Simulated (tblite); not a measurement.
## Run report: C$_{5}$H$_{10}$N$_{2}$SSi$_{2}$, geometry relaxation

C$_{5}$H$_{10}$N$_{2}$SSi$_{2}$, SMILES C=Cc1cc([SiH2]S[SiH3])n[nH]1, computed with GFN2-xTB geometry optimisation, gas phase (tblite 0.8.0).

It belongs to a series of runs on one base structure; here: SiH2 inserted into a C-S bond.

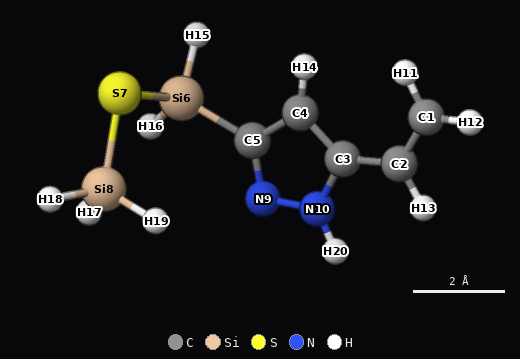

Figure 1. The structure as given in the input (ball-and-stick view, seen at a tilt; atoms are numbered from 1 in the order of the input).

**Input file**
```
{"job": {"kind": "relax", "xc": "GFN2-xTB", "basis": "xTB"}, "charge": 0, "multiplicity": 1}
C      3.778500     0.802800    -0.582300
C      3.054200     0.271200     0.406300
C      1.716600    -0.110800     0.243100
C      0.794500    -0.068600    -0.804200
C     -0.392100    -0.618900    -0.249200
Si    -1.997100    -0.801000    -1.236900
S     -3.045900     1.067100    -1.297100
Si    -3.441100     1.103400     0.808300
N     -0.246400    -0.967500     1.029800
N      1.023800    -0.647800     1.307000
H      3.354800     0.983800    -1.570600
H      4.803300     1.083800    -0.424000
H      3.536300     0.119500     1.390100
H      0.972800     0.291800    -1.800900
H     -1.688000    -1.153300    -2.641600
H     -2.896700    -1.851400    -0.683900
H     -4.018700    -0.192800     1.250700
H     -4.465700     2.146300     1.046400
H     -2.226500     1.476700     1.560500
H      1.378200    -0.821900     2.245600
```

The first line tells a small driver script what to run in tblite; the rest is the geometry in Å.

Hardware: 1 CPU thread, shared host.

Command:
```bash
OMP_NUM_THREADS=1 python <driver script> task.json out
```

**Output**
```
step      E/eV     max force
  0    -771.72918    2.207
  1    -771.83999    1.228
  2    -771.87819    0.410
  3    -771.89722    0.391
  4    -771.90668    0.286
  5    -771.91411    0.249
  6    -771.91949    0.184
  7    -771.92444    0.169
  8    -771.92871    0.164
  9    -771.93169    0.100
 10    -771.93357    0.106
 11    -771.93516    0.103
 12    -771.93716    0.128
 13    -771.93981    0.132
 14    -771.94281    0.139
 15    -771.94552    0.107
 16    -771.94758    0.105
 17    -771.94899    0.085
 18    -771.95003    0.070
 19    -771.95103    0.080
 20    -771.95222    0.108
 21    -771.95360    0.110
 22    -771.95496    0.091
 23    -771.95614    0.074
 24    -771.95709    0.071
 25    -771.95781    0.069
 26    -771.95837    0.068
 27    -771.95889    0.052
 28    -771.95943    0.067
 29    -771.96000    0.065
 30    -771.96047    0.053
 31    -771.96080    0.041
 32    -771.96105    0.040
 33    -771.96130    0.045
 34    -771.96156    0.044
 35    -771.96182    0.040
 36    -771.96208    0.040
 37    -771.96233    0.045
 38    -771.96256    0.040
 39    -771.96275    0.036
 40    -771.96291    0.032
 41    -771.96307    0.030
 42    -771.96325    0.031
 43    -771.96341    0.032
 44    -771.96355    0.031
 45    -771.96365    0.028
 46    -771.96374    0.019
 47    -771.96382    0.021
 48    -771.96390    0.023
 49    -771.96397    0.030
 50    -771.96404    0.024
 51    -771.96409    0.014
 52    -771.96414    0.017
 53    -771.96419    0.025
 54    -771.96425    0.026
 55    -771.96431    0.019
 56    -771.96436    0.015
 57    -771.96442    0.017
 58    -771.96449    0.030
 59    -771.96461    0.041
 60    -771.96476    0.037
 61    -771.96490    0.032
 62    -771.96502    0.026
 63    -771.96513    0.033
 64    -771.96529    0.040
 65    -771.96550    0.039
 66    -771.96571    0.036
 67    -771.96586    0.027
 68    -771.96597    0.034
 69    -771.96604    0.027
 70    -771.96609    0.014
 71    -771.96613    0.016
 72    -771.96618    0.016
 73    -771.96622    0.018
 74    -771.96625    0.011
 75    -771.96628    0.014
 76    -771.96631    0.016
 77    -771.96636    0.022
 78    -771.96643    0.022
 79    -771.96650    0.021
 80    -771.96656    0.018
 81    -771.96662    0.019
 82    -771.96670    0.029
 83    -771.96682    0.031
 84    -771.96697    0.021
 85    -771.96710    0.025
 86    -771.96721    0.029
 87    -771.96735    0.032
 88    -771.96751    0.033
 89    -771.96769    0.027
 90    -771.96785    0.026
 91    -771.96800    0.030
 92    -771.96815    0.026
 93    -771.96828    0.027
 94    -771.96838    0.022
 95    -771.96845    0.018
 96    -771.96851    0.019
 97    -771.96856    0.017
 98    -771.96859    0.013
 99    -771.96861    0.011
100    -771.96863    0.011
101    -771.96865    0.015
102    -771.96868    0.016
103    -771.96872    0.012
104    -771.96875    0.011
105    -771.96877    0.012
106    -771.96880    0.014
107    -771.96882    0.012
108    -771.96885    0.013
109    -771.96888    0.017
110    -771.96894    0.021
111    -771.96902    0.023
112    -771.96910    0.021
113    -771.96918    0.021
114    -771.96926    0.023
115    -771.96937    0.031
116    -771.96954    0.038
117    -771.96977    0.040
118    -771.97006    0.049
119    -771.97047    0.059
120    -771.97097    0.067
121    -771.97137    0.049
122    -771.97156    0.060
123    -771.97169    0.045
124    -771.97195    0.028
125    -771.97215    0.029
126    -771.97235    0.027
127    -771.97262    0.020
128    -771.97273    0.022
129    -771.97283    0.027
130    -771.97290    0.021
131    -771.97306    0.019
132    -771.97315    0.021
133    -771.97326    0.026
134    -771.97340    0.030
135    -771.97353    0.029
136    -771.97366    0.028
137    -771.97381    0.026
138    -771.97400    0.034
139    -771.97426    0.045
140    -771.97457    0.046
141    -771.97491    0.068
142    -771.97515    0.086
143    -771.97568    0.070
144    -771.97624    0.051
145    -771.97732    0.069
146    -771.97764    0.040
147    -771.97792    0.040
148    -771.97798    0.041
149    -771.97812    0.025
150    -771.97820    0.020
151    -771.97832    0.024
152    -771.97841    0.020
153    -771.97847    0.014
154    -771.97850    0.012
155    -771.97853    0.010
```

**Trajectory as extended XYZ (Å, eV, eV/Å), 5 of the 156 frames kept, from step=0 to step=155**
```
20
Properties=species:S:1:pos:R:3:forces:R:3 step=0 energy=-771.72918
C     3.7785    0.8028   -0.5823   -0.1570   0.0440  -0.1180
C     3.0542    0.2712    0.4063    1.7820   0.5020   0.0500
C     1.7166   -0.1108    0.2431   -2.0040  -0.6890   0.6150
C     0.7945   -0.0686   -0.8042    0.1130  -0.3560   0.9890
C    -0.3921   -0.6189   -0.2492   -0.5020   0.0910  -0.7300
Si   -1.9971   -0.8010   -1.2369    0.2460  -0.8810  -0.0950
S    -3.0459    1.0671   -1.2971   -0.0610   0.0110   0.1480
Si   -3.4411    1.1034    0.8083   -0.4890   0.2600   0.7630
N    -0.2464   -0.9675    1.0298    0.9290   0.6130  -0.8840
N     1.0238   -0.6478    1.3070   -0.0690  -0.1170   0.1420
H     3.3548    0.9838   -1.5706    0.2160  -0.0950   0.4340
H     4.8033    1.0838   -0.4240    0.0460   0.0400  -0.0960
H     3.5363    0.1195    1.3901   -0.4610   0.0230  -0.5580
H     0.9728    0.2918   -1.8009   -0.2070  -0.1140   0.1880
H    -1.6880   -1.1533   -2.6416   -0.0570   0.2430   0.3530
H    -2.8967   -1.8514   -0.6839    0.3160   0.4040  -0.1010
H    -4.0187   -0.1928    1.2507    0.3010   0.3860  -0.2050
H    -4.4657    2.1463    1.0464    0.3190  -0.2580  -0.2490
H    -2.2265    1.4767    1.5605   -0.2240  -0.1950  -0.2610
H     1.3782   -0.8219    2.2456   -0.0360   0.0900  -0.3840
20
Properties=species:S:1:pos:R:3:forces:R:3 step=39 energy=-771.96275
C     3.8164    0.8235   -0.5529    0.0050  -0.0100   0.0040
C     3.0780    0.2883    0.4136   -0.0060  -0.0080  -0.0090
C     1.7060   -0.1230    0.2508   -0.0050   0.0040   0.0010
C     0.8443   -0.0977   -0.8333   -0.0010  -0.0120  -0.0050
C    -0.3688   -0.6375   -0.3716    0.0090  -0.0130   0.0200
Si   -1.9829   -0.8946   -1.2827    0.0300   0.0150   0.0130
S    -3.1675    0.9055   -1.1825   -0.0190  -0.0020   0.0090
Si   -3.5080    1.1644    0.9196    0.0040  -0.0070   0.0030
N    -0.2559   -0.9693    0.9111    0.0050  -0.0010   0.0210
N     0.9827   -0.6596    1.2689   -0.0060   0.0150  -0.0030
H     3.4224    0.9847   -1.5416    0.0050   0.0040   0.0160
H     4.8385    1.1155   -0.3874   -0.0050  -0.0010   0.0080
H     3.4984    0.1334    1.4006   -0.0150   0.0060  -0.0130
H     1.0495    0.2545   -1.8222   -0.0140   0.0070  -0.0110
H    -1.7449   -1.0451   -2.7114   -0.0060   0.0040  -0.0090
H    -2.7405   -1.9894   -0.6887    0.0040   0.0130   0.0020
H    -4.0771   -0.0674    1.4505   -0.0010  -0.0040   0.0010
H    -4.4448    2.2754    0.9672    0.0160  -0.0080  -0.0120
H    -2.2450    1.4784    1.5752    0.0100  -0.0040  -0.0130
H     1.2941   -0.8278    2.2139   -0.0090   0.0010  -0.0220
20
Properties=species:S:1:pos:R:3:forces:R:3 step=78 energy=-771.96643
C     3.8189    0.8175   -0.5267   -0.0040  -0.0040   0.0010
C     3.0501    0.2987    0.4244   -0.0060  -0.0050   0.0020
C     1.6758   -0.0951    0.2432   -0.0030  -0.0010  -0.0100
C     0.8267   -0.0860   -0.8513   -0.0050   0.0000   0.0000
C    -0.3915   -0.6171   -0.3934   -0.0030   0.0020  -0.0040
Si   -1.9957   -0.9092   -1.3096    0.0050  -0.0190  -0.0080
S    -3.2537    0.8353   -1.1824   -0.0090   0.0200   0.0050
Si   -3.4454    1.1375    0.9326    0.0020  -0.0040   0.0000
N    -0.2950   -0.9259    0.8964   -0.0010  -0.0080  -0.0070
N     0.9390   -0.6116    1.2620    0.0000   0.0040   0.0000
H     3.4493    0.9874   -1.5226   -0.0030   0.0000  -0.0070
H     4.8428    1.0879   -0.3384   -0.0010   0.0060   0.0040
H     3.4469    0.1382    1.4197    0.0090   0.0080   0.0050
H     1.0386    0.2544   -1.8437    0.0030  -0.0120   0.0120
H    -1.7603   -1.0387   -2.7416   -0.0020   0.0050   0.0130
H    -2.7091   -2.0341   -0.7162    0.0030   0.0020  -0.0120
H    -4.0353   -0.0567    1.5226    0.0010  -0.0040   0.0000
H    -4.3196    2.2950    1.0176   -0.0070   0.0020  -0.0060
H    -2.1279    1.4027    1.4927    0.0180   0.0040   0.0050
H     1.2401   -0.7680    2.2116    0.0050   0.0030   0.0070
20
Properties=species:S:1:pos:R:3:forces:R:3 step=116 energy=-771.96954
C     3.7764    0.8141   -0.5000   -0.0080   0.0240   0.0020
C     2.9857    0.3347    0.4539    0.0000  -0.0230  -0.0110
C     1.6265   -0.0970    0.2453   -0.0040  -0.0150   0.0070
C     0.8120   -0.1480   -0.8741   -0.0030   0.0180   0.0050
C    -0.4192   -0.6575   -0.4281    0.0030   0.0090  -0.0080
Si   -2.0122   -0.9254   -1.3696    0.0080  -0.0020   0.0000
S    -3.2603    0.8177   -1.1530   -0.0030   0.0080   0.0100
Si   -3.3015    1.1294    0.9704   -0.0310  -0.0170  -0.0130
N    -0.3620   -0.9036    0.8771    0.0050  -0.0090  -0.0040
N     0.8608   -0.5698    1.2639   -0.0080   0.0120   0.0170
H     3.4368    0.9173   -1.5159    0.0000  -0.0110  -0.0030
H     4.7849    1.1275   -0.2954   -0.0020  -0.0100   0.0130
H     3.3479    0.2440    1.4715    0.0050   0.0040  -0.0150
H     1.0522    0.1411   -1.8755    0.0130   0.0050  -0.0050
H    -1.7611   -0.9722   -2.8025   -0.0040  -0.0110  -0.0120
H    -2.7212   -2.0858   -0.8437   -0.0110   0.0060  -0.0070
H    -3.8050   -0.0844    1.5971    0.0160  -0.0060   0.0190
H    -4.2155    2.2507    1.1126   -0.0010   0.0060  -0.0070
H    -1.9611    1.4577    1.4338    0.0110   0.0060  -0.0010
H     1.1309   -0.6781    2.2292    0.0140   0.0040   0.0130
20
Properties=species:S:1:pos:R:3:forces:R:3 step=155 energy=-771.97853
C     3.7485    0.7520   -0.4417   -0.0010  -0.0020   0.0000
C     2.9080    0.3347    0.4987    0.0010  -0.0040  -0.0010
C     1.5476   -0.0745    0.2563    0.0010   0.0010  -0.0040
C     0.7823   -0.1686   -0.8953   -0.0010   0.0010   0.0000
C    -0.4776   -0.6289   -0.4799   -0.0010   0.0030   0.0010
Si   -2.0387   -0.9383   -1.4633    0.0010  -0.0030  -0.0080
S    -3.4511    0.6300   -1.0510   -0.0040   0.0010   0.0020
Si   -3.1160    1.1158    1.0170    0.0000   0.0010  -0.0090
N    -0.4836   -0.8035    0.8384    0.0010   0.0040   0.0020
N     0.7274   -0.4727    1.2636    0.0030   0.0050   0.0010
H     3.4562    0.8146   -1.4753   -0.0020  -0.0050  -0.0030
H     4.7565    1.0451   -0.2066   -0.0030   0.0030   0.0030
H     3.2289    0.2852    1.5324   -0.0030  -0.0030  -0.0010
H     1.0760    0.0619   -1.8979    0.0050  -0.0060   0.0000
H    -1.7739   -0.8202   -2.8911   -0.0020  -0.0020   0.0060
H    -2.6399   -2.2120   -1.0821    0.0060   0.0070  -0.0030
H    -3.1727   -0.0976    1.8145   -0.0040  -0.0010  -0.0010
H    -4.2101    2.0354    1.2874   -0.0050  -0.0040   0.0070
H    -1.8256    1.7850    1.1279    0.0040   0.0000   0.0060
H     0.9528   -0.5314    2.2449    0.0030   0.0030   0.0010
```

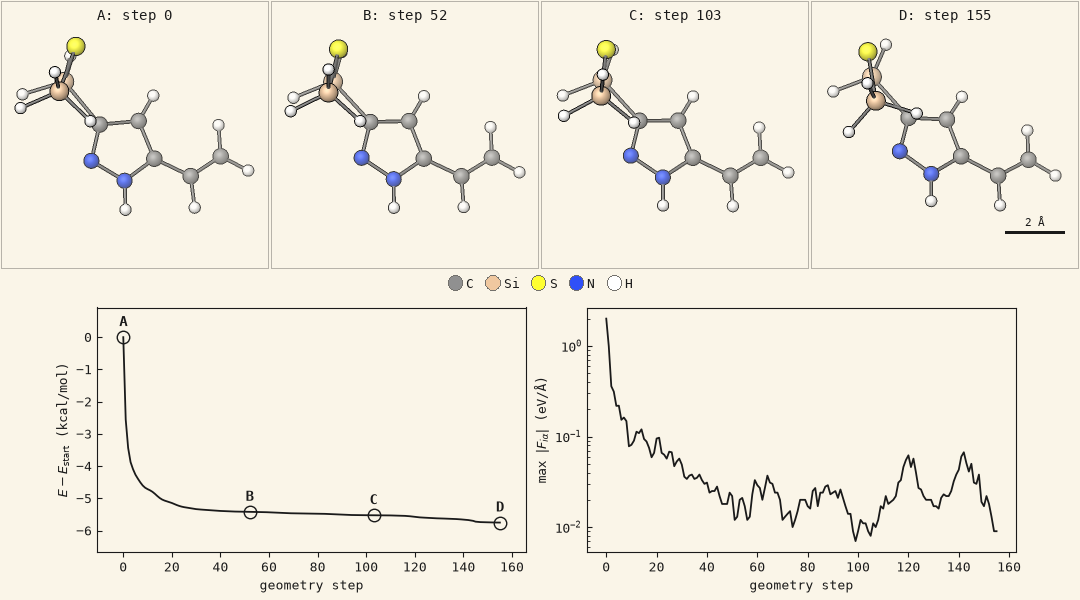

Figure 2. Frames of the relaxation (ball-and-stick view, seen at a tilt) above the curves, on which the letters mark them (steps are counted from 0).

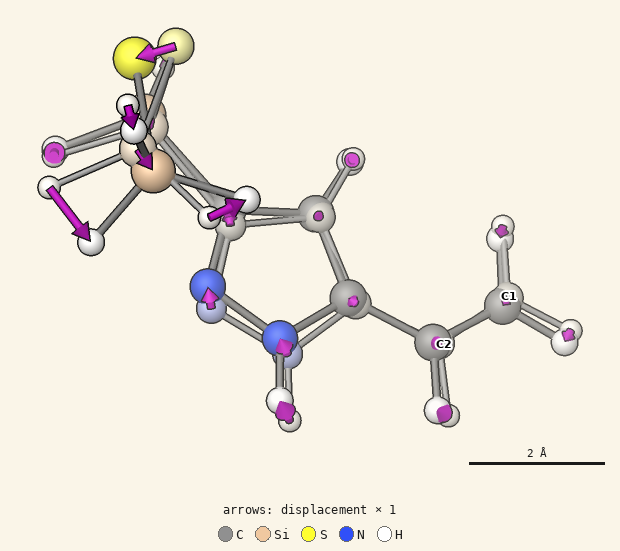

Figure 3. Start (faint) and end (solid) with the displacements as pink arrows, at true length (ball-and-stick view, seen at a tilt). The two geometries are laid on each other by the best rigid fit. H17 moves most after the best rigid fit: 1.03 Å. By element the largest moves are H 1.03 Å, S 0.64 Å, Si 0.40 Å, N 0.35 Å, C 0.25 Å. Among the contacts that change: C2–C3 1.401 → 1.441 Å, Si8–H17 1.486 → 1.453 Å, Si6–H16 1.489 → 1.459 Å, Si8–H18 1.481 → 1.455 Å. Among the angles that change: Si6–S7–Si8 94.4° → 104.3°, C4–C5–Si6 122.8° → 130.3°, H17–Si8–H18 107.3° → 113.4°. Over 155 geometry steps the energy falls by 5.75 kcal/mol. Largest force component: 2 eV/Å at the start, 0.009 eV/Å at the end. (Atoms are counted from 1 in the order of the input.)

**Summary**

| quantity | value |
| --- | --- |
| outcome | converged |
| total energy | −771.9785 eV |
| wall time | 3.2 s |
| peak memory | 0.18 GiB |

Hardware used: one thread of Arm Neoverse N1. The machine was shared with other jobs.
